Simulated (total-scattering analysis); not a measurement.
# Pair distribution function of liquid PbSiO₃

70 atoms of liquid PbSiO₃ at 1300 K were simulated by ab initio molecular dynamics, DFT, PBE, plane waves, PAW, Langevin thermostat, no spin, fixed volume, run in the unnamed code. The density is 6.16 g/cm³, the mean pressure 5.7 GPa. All curves are averages over 0.7 ps. Such a short run of a small cell gives bond lengths well, but not slow rearrangements or the number of rare bonds. How it was made: a classical melt of BaSiO3 with the elements renamed and the cell rescaled, rescaled to the set density and run at 1690 K first.

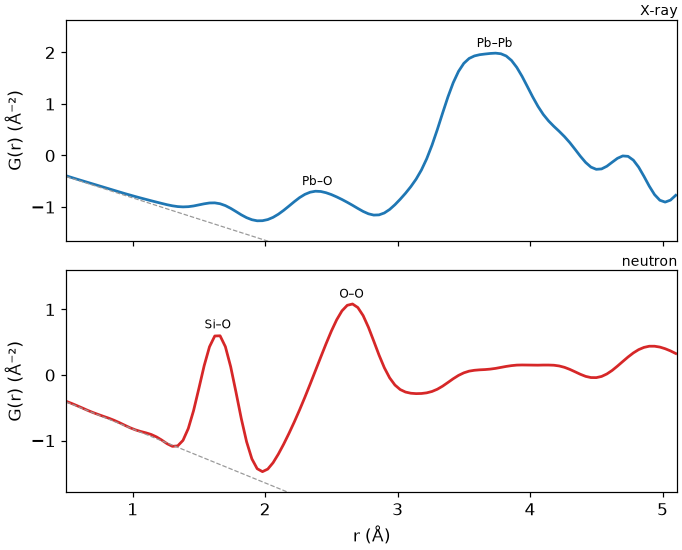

In the X-ray curve the peak at 2.39 Å comes mainly from Pb–O pairs and that at 3.73 Å from Pb–Pb pairs. In the neutron curve the peak at 1.64 Å comes mainly from Si–O pairs and that at 2.65 Å from O–O pairs. X-rays bring out Pb–Pb (47 % of their weight at Q = 0, 9 % for neutrons), neutrons O–O (32 % against 4 %). At small r no two atoms meet, and G(r) follows −4πρ₀r (dashed) with ρ₀ = 0.0655 atoms per Å³. Measured curves are checked by that slope. The curves include the broadening of a measurement up to Q = 20 Å⁻¹ with a Lorch window.

Run time: 1.5 h on 4 threads of Arm Neoverse V1, shared host (unnamed code, dynamics of 649 steps, PBE, SiPbO3, 70 atoms, k-mesh 1×1×1, cutoff 420 eV).
